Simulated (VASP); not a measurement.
**Potential calculation of AlGe$_{2}$As (part 1 of 2)**

The run: potential calculation of AlGe$_{2}$As (interface cell, 16 atoms in the cell). Method and program: Kohn-Sham DFT of a periodic cell, LDA, VASP PAW LDA potentials, recommended, no spin polarisation (VASP 6.6.1).

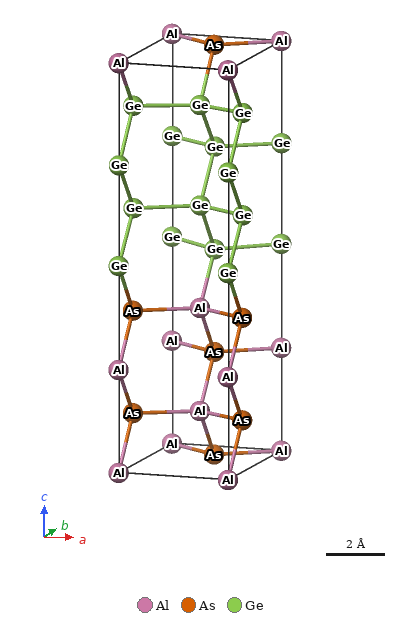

Figure 1. The input geometry (ball-and-stick view of the cell of the calculation, seen slightly off an axis). An atom can appear more than once, as a periodic image.

INCAR:
```
PREC = Accurate
ENCUT = 220
EDIFF = 1E-7
ISMEAR = 0
SIGMA = 0.05
LREAL = False
LASPH = True
NELM = 80
ALGO = Fast
ISIF = 2
LWAVE = False
LCHARG = True
GGA = CA
LVHAR = True
KPAR = 2
```

KPOINTS:
```
Automatic mesh
0
Gamma
  3 2 1
```

POSCAR:
```
AlGe2As                                 
1.0
    4.0130628506      0.0000000000      0.0000000000
    0.0000000000      5.6753279100      0.0000000000
    0.0000000000      0.0000000000     14.4858346669
  Al              As              Ge            
     4     4     8
Direct
     0.0000000000000000    0.9885397781213520    0.9997445562080728
     0.5000000000000000    0.4857263607558028    0.1239810012149794
     0.0000000000000000    0.9857225787379953    0.2511112709212344
     0.5000000000000000    0.4885313528474698    0.3753459888877945
     0.0000000000000000    0.2564679603842326    0.1263723585626995
     0.5000000000000000    0.7551597927308177    0.9984846390819565
     0.0000000000000000    0.2551556870456052    0.3766061720400029
     0.5000000000000000    0.7564676793438589    0.2487213035226970
     0.0000000000000000    0.9887795854940853    0.5046447277391606
     0.5000000000000000    0.4941909623428958    0.6251557234379326
     0.0000000000000000    0.2679994234048917    0.6258600948241051
     0.5000000000000000    0.7631229454944386    0.4989032413812240
     0.0000000000000000    0.9941992205473805    0.7499393351348554
     0.5000000000000000    0.4887882327532543    0.8704440250618630
     0.0000000000000000    0.2631384363173488    0.8761894862667643
     0.5000000000000000    0.7680100036785703    0.7492305655146539
```

Command:
```bash
cat potpaw_LDA.64/Al/POTCAR potpaw_LDA.64/As/POTCAR potpaw_LDA.64/Ge_d/POTCAR > POTCAR
mpirun -np 8 vasp_std > vasp.out
```

OSZICAR:
```
N       E                     dE             d eps       ncg     rms          rms(c)
DAV:   1     0.122201665451E+04    0.12220E+04   -0.42168E+04   752   0.171E+03
DAV:   2     0.120841458374E+03   -0.11012E+04   -0.10560E+04   704   0.483E+02
DAV:   3    -0.683303797371E+02   -0.18917E+03   -0.18087E+03   800   0.144E+02
DAV:   4    -0.784860644474E+02   -0.10156E+02   -0.10034E+02   816   0.367E+01
DAV:   5    -0.786506682660E+02   -0.16460E+00   -0.16406E+00   824   0.454E+00    0.113E+01
RMM:   6    -0.765718456453E+02    0.20788E+01   -0.20008E+00   859   0.582E+00    0.630E+00
RMM:   7    -0.759548663111E+02    0.61698E+00   -0.25002E+00   884   0.566E+00    0.111E+00
RMM:   8    -0.759370105625E+02    0.17856E-01   -0.21873E-01   885   0.161E+00    0.432E-01
RMM:   9    -0.759378461269E+02   -0.83556E-03   -0.44005E-02   904   0.691E-01    0.225E-01
RMM:  10    -0.759384905965E+02   -0.64447E-03   -0.10653E-02   933   0.407E-01    0.143E-01
RMM:  11    -0.759385136020E+02   -0.23006E-04   -0.25633E-03   969   0.171E-01    0.424E-02
RMM:  12    -0.759384792137E+02    0.34388E-04   -0.77639E-04   958   0.974E-02    0.391E-02
RMM:  13    -0.759384966707E+02   -0.17457E-04   -0.18273E-04  1078   0.434E-02    0.240E-02
RMM:  14    -0.759384989514E+02   -0.22807E-05   -0.35465E-05  1003   0.163E-02    0.964E-03
RMM:  15    -0.759384994110E+02   -0.45951E-06   -0.65325E-06   966   0.671E-03    0.531E-03
RMM:  16    -0.759384995010E+02   -0.90033E-07   -0.18531E-06   790   0.324E-03    0.115E-03
RMM:  17    -0.759384995084E+02   -0.74397E-08   -0.39172E-07   705   0.192E-03
   1 F= -.75938500E+02 E0= -.75938499E+02  d E =-.178752E-05
```

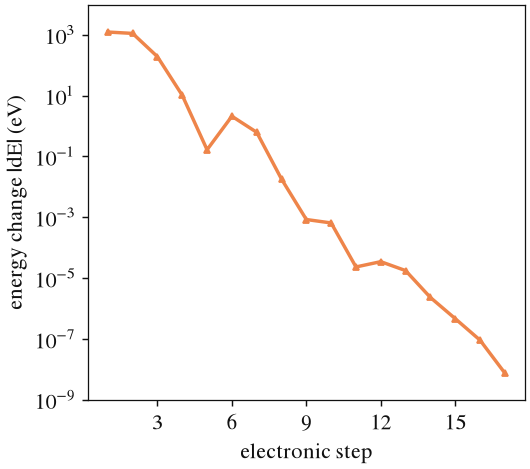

Figure 2. Convergence of the self-consistent field: energy change |dE| against the electronic step. It takes 17 electronic steps. The density is held fixed in the first few steps, and dE rises again when its update begins.

Parts of OUTCAR:
```
PREC = Accurate
   ENCUT = 220
   EDIFF = 1E-7
   ISMEAR = 0
   LREAL = False
   LASPH = True
   NELM = 80
   ISIF = 2
   GGA = CA

 ion  position               nearest neighbor table
   1  0.000  0.989  1.000-  15 2.37   5 2.38   6 2.40   6 2.40
   2  0.500  0.486  0.124-   8 2.37   6 2.38   5 2.39   5 2.39
   3  0.000  0.986  0.251-   5 2.37   7 2.38   8 2.39   8 2.39
   4  0.500  0.489  0.375-  12 2.37   8 2.38   7 2.40   7 2.40
   5  0.000  0.256  0.126-   3 2.37   1 2.38   2 2.39   2 2.39
   6  0.500  0.755  0.998-   2 2.38  14 2.39   1 2.40   1 2.40
   7  0.000  0.255  0.377-   3 2.38   9 2.39   4 2.40   4 2.40
   8  0.500  0.756  0.249-   2 2.37   4 2.38   3 2.39   3 2.39
   9  0.000  0.989  0.505-  11 2.37  12 2.38  12 2.38   7 2.39
  10  0.500  0.494  0.625-  16 2.38  11 2.38  11 2.38  12 2.38
  11  0.000  0.268  0.626-   9 2.37  13 2.38  10 2.38  10 2.38
  12  0.500  0.763  0.499-   4 2.37   9 2.38   9 2.38  10 2.38
  13  0.000  0.994  0.750-  11 2.38  16 2.38  16 2.38  15 2.38
  14  0.500  0.489  0.870-  16 2.37  15 2.38  15 2.38   6 2.39
  15  0.000  0.263  0.876-   1 2.37  14 2.38  14 2.38  13 2.38
  16  0.500  0.768  0.749-  14 2.37  10 2.38  13 2.38  13 2.38

  LATTYP: Found a simple orthorhombic cell.
 ALAT       =     4.0130628506
 B/A-ratio  =     1.4142135624
 C/A-ratio  =     3.6096705200

  Lattice vectors:

 A1 = (   4.0130628506,   0.0000000000,   0.0000000000)
 A2 = (   0.0000000000,   5.6753279100,   0.0000000000)
 A3 = (   0.0000000000,   0.0000000000,  14.4858346669)

Analysis of symmetry for initial positions (statically):
=====================================================================
 Subroutine PRICEL returns:
 Original cell was already a primitive cell.

 Routine SETGRP: Setting up the symmetry group for a
 simple orthorhombic supercell.

 Subroutine GETGRP returns: Found  2 space group operations
 (whereof  2 operations were pure point group operations)
 out of a pool of  8 trial point group operations.

The static configuration has the point symmetry C_1h.

Analysis of symmetry for dynamics (positions and initial velocities):
=====================================================================
 Subroutine PRICEL returns:
 Original cell was already a primitive cell.

 Routine SETGRP: Setting up the symmetry group for a
 simple orthorhombic supercell.

 Subroutine GETGRP returns: Found  2 space group operations
 (whereof  2 operations were pure point group operations)
 out of a pool of  8 trial point group operations.

The dynamic configuration has the point symmetry C_1h.

 Subroutine INISYM returns: Found  2 space group operations
 (whereof  2 operations are pure point group operations),
 and found     1 'primitive' translations

----------------------------------------------------------------------------------------

                                     Primitive cell

  volume of cell :     329.9214

  direct lattice vectors                    reciprocal lattice vectors
     4.013062851  0.000000000  0.000000000     0.249186229  0.000000000  0.000000000
     0.000000000  5.675327910  0.000000000     0.000000000  0.176201273  0.000000000
     0.000000000  0.000000000 14.485834667     0.000000000  0.000000000  0.069032957

  length of vectors
     4.013062851  5.675327910 14.485834667     0.249186229  0.176201273  0.069032957

  position of ions in fractional coordinates (direct lattice)
     0.000000000  0.988539778  0.999744556
     0.500000000  0.485726361  0.123981001
     0.000000000  0.985722579  0.251111271
     0.500000000  0.488531353  0.375345989
     0.000000000  0.256467960  0.126372359
     0.500000000  0.755159793  0.998484639
     0.000000000  0.255155687  0.376606172
     0.500000000  0.756467679  0.248721304
     0.000000000  0.988779585  0.504644728
     0.500000000  0.494190962  0.625155723
     0.000000000  0.267999423  0.625860095
     0.500000000  0.763122945  0.498903241
     0.000000000  0.994199221  0.749939335
     0.500000000  0.488788233  0.870444025
     0.000000000  0.263138436  0.876189486
     0.500000000  0.768010004  0.749230566

  ion indices of the primitive-cell ions
   primitive index   ion index
                 1           1
                 2           2
                 3           3
                 4           4
                 5           5
                 6           6
                 7           7
                 8           8
                 9           9
                10          10
                11          11
                12          12
                13          13
                14          14
                15          15
                16          16

----------------------------------------------------------------------------------------

 KPOINTS: Automatic mesh

Automatic generation of k-mesh.
 Grid dimensions read from file:
 generate k-points for:    3    2    1

 Generating k-lattice:

  Cartesian coordinates                     Fractional coordinates (reciprocal lattice)
     0.083062076  0.000000000  0.000000000     0.333333333  0.000000000  0.000000000
     0.000000000  0.088100636  0.000000000     0.000000000  0.500000000  0.000000000
     0.000000000  0.000000000  0.069032957     0.000000000  0.000000000  1.000000000

  Length of vectors
     0.083062076  0.088100636  0.069032957

  Shift w.r.t. Gamma in fractional coordinates (k-lattice)
     0.000000000  0.000000000  0.000000000

 Subroutine IBZKPT returns following result:
 ===========================================

 Found      4 irreducible k-points:

 Following reciprocal coordinates:
            Coordinates               Weight
  0.000000  0.000000  0.000000      1.000000
  0.333333  0.000000  0.000000      2.000000
  0.000000  0.500000  0.000000      1.000000
  0.333333  0.500000  0.000000      2.000000
   k-points           NKPTS =      4   k-points in BZ     NKDIM =      4   number of bands    NBANDS=     88
   number of dos      NEDOS =    301   number of ions     NIONS =     16
   total plane-waves  NPLWV =  39200
   dimension x,y,z NGX =    20 NGY =   28 NGZ =   70
   dimension x,y,z NGXF=    40 NGYF=   56 NGZF=  140
   ions per type =               4   4   8
   NGX,Y,Z   is equivalent  to a cutoff of   8.29,  8.20,  8.03 a.u.
   NGXF,Y,Z  is equivalent  to a cutoff of  16.57, 16.40, 16.07 a.u.
 SYSTEM =  unknown system
   PREC   = accura    normal or accurate (medium, high low for compatibility)
   ISTART =      0    job   : 0-new  1-cont  2-samecut
   ICHARG =      2    charge: 1-file 2-atom 10-const
   ISPIN  =      1    spin polarized calculation?
   LNONCOLLINEAR =      F non collinear calculations
   LSORBIT =      F    spin-orbit coupling
   LASPH  =      T    aspherical Exc in radial PAW
   ENCUT  =  220.0 eV  16.17 Ry    4.02 a.u.   4.85  6.86 17.52*2*pi/ulx,y,z
   NELM   =     80;   NELMIN=  2; NELMDL= -5     # of ELM steps
   EDIFF  = 0.1E-06   stopping-criterion for ELM
   LREAL  =      F    real-space projection
   EDIFFG = 0.1E-05   stopping-criterion for IOM
   NSW    =      0    number of steps for IOM
   IBRION =     -1    ionic relax: 0-MD 1-quasi-New 2-CG
   NFREE  =      0    steps in history (QN), initial steepest desc. (CG)
   ISIF   =      2    stress and relaxation
   ISYM   =      2    0-nonsym 1-usesym 2-fastsym
   POTIM  = 0.5000    time-step for ionic-motion
   TEBEG  =    0.0;   TEEND  =   0.0 temperature during run
   PSTRESS=    0.0 pullay stress
   NELECT =     144.0000    total number of electrons
   NUPDOWN=      -1.0000    fix difference up-down
   EMIN   =  10.00;   EMAX   =-10.00  energy-range for DOS
   EFERMI =   0.00;   METHOD = LEGACY
   ISMEAR =     0;   SIGMA  =   0.05  broadening in eV -4-tet -1-fermi 0-gaus
   EFERMI_NEDOS =   21; number of points for ismear=-14 and -15
   IALGO  =     68    algorithm
   IMIX   =      4    mixing-type and parameters
     AMIX     =   0.40;   BMIX     =  1.00
     AMIX_MAG =   1.60;   BMIX_MAG =  1.00
  volume/ion in A,a.u.               =      20.62       139.15
  Fermi-wavevector in a.u.,A,eV,Ry     =   1.241821  2.346701 20.981793  1.542118
  Thomas-Fermi vector in A             =   2.376202
   LORBIT       =      0    0 simple, 1 ext, 2 COOP (PROOUT), +10 PAW based schemes
   GGA     = CA    functional components
   LHFCALC =     F    Hartree Fock is set to
   AEXX    =    0.0000 exact exchange contribution
   IVDW    =     0    specifies the selected vdW correction
   LEPSILON=     F    determine dielectric tensor
   LRPA    =     F    only Hartree local field effects (RPA)
 non-spin polarized calculation
 RMM-DIIS sequential band-by-band and
 Gauss-broadening in eV      SIGMA  =   0.05
  energy-cutoff  :      220.00
  volume of cell :      329.92
 maximum number of plane-waves:      2470
 NGX is ok and might be reduce to    20
   NGX =  9   NGY = 13   NGZ = 35

 number of electron     143.9999635 magnetization

 Free energy of the ion-electron system (eV)
  ---------------------------------------------------
  ext. energy  EPLUGINS =         0.00000000
  ---------------------------------------------------
  free energy    TOTEN  =       -75.93849951 eV

  energy without entropy =      -75.93849772  energy(sigma->0) =      -75.93849861

 E-fermi :   5.7016     XC(G=0): -10.1995     alpha+bet :-11.3572

 val. band max:        5.5549321621   @ k =   0.0000   0.0000   0.0000
 cond. band min:       5.8536343140   @ k =   0.0000   0.5000   0.0000
 fundamental gap:      0.2987021519
 Fermi energy:         5.7016113356

 k-point     1 :       0.0000    0.0000    0.0000
  band No.  band energies     occupation
      1     -20.0557      2.00000
      2     -20.0351      2.00000
      3     -19.9890      2.00000
      4     -19.9843      2.00000
      5     -19.9789      2.00000
      6     -19.9758      2.00000
      7     -19.9519      2.00000
      8     -19.9502      2.00000
      9     -19.9450      2.00000
     10     -19.9388      2.00000
     11     -19.9241      2.00000
     12     -19.9196      2.00000
     13     -19.9024      2.00000
     14     -19.8871      2.00000
     15     -19.8551      2.00000
     16     -19.8426      2.00000
     17     -19.8293      2.00000
     18     -19.8205      2.00000
     19     -19.8073      2.00000
     20     -19.8018      2.00000
     21     -19.7427      2.00000
     22     -19.7289      2.00000
     23     -19.7206      2.00000
     24     -19.6904      2.00000
     25     -19.6865      2.00000
     26     -19.6859      2.00000
     27     -19.6810      2.00000
     28     -19.6733      2.00000
     29     -19.6368      2.00000
     30     -19.6356      2.00000
     31     -19.5248      2.00000
     32     -19.5231      2.00000
     33     -19.5230      2.00000
     34     -19.5105      2.00000
     35     -19.5068      2.00000
     36     -19.4944      2.00000
     37     -19.4896      2.00000
     38     -19.4758      2.00000
     39     -19.4714      2.00000
     40     -19.4686      2.00000
     41      -7.9129      2.00000
     42      -7.4117      2.00000
     43      -7.2752      2.00000
     44      -6.1240      2.00000
     45      -5.8414      2.00000
     46      -5.4654      2.00000
     47      -4.4170      2.00000
     48      -3.8645      2.00000
     49      -3.4366      2.00000
     50      -2.2710      2.00000
     51      -1.2644      2.00000
     52      -0.5060      2.00000
     53      -0.1840      2.00000
     54       1.0645      2.00000
     55       1.0957      2.00000
     56       1.1803      2.00000
     57       1.1977      2.00000
     58       1.8103      2.00000
     59       2.3256      2.00000
     60       2.3267      2.00000
     61       2.5906      2.00000
     62       2.5981      2.00000
     63       3.4107      2.00000
     64       3.5041      2.00000
     65       3.5098      2.00000
     66       3.5337      2.00000
     67       3.6025      2.00000
     68       4.1875      2.00000
     69       4.6159      2.00000
     70       4.9691      2.00000
     71       5.0030      2.00000
     72       5.5549      1.99997
     73       6.1067      0.00000
     74       6.1160      0.00000
```

The VASP run behind this (16 atoms in its input) needed 9.7 s (wall time) on 8 MPI ranks of Intel Xeon Platinum 8559C (Emerald Rapids). The host was shared with other jobs, which can slow a run.
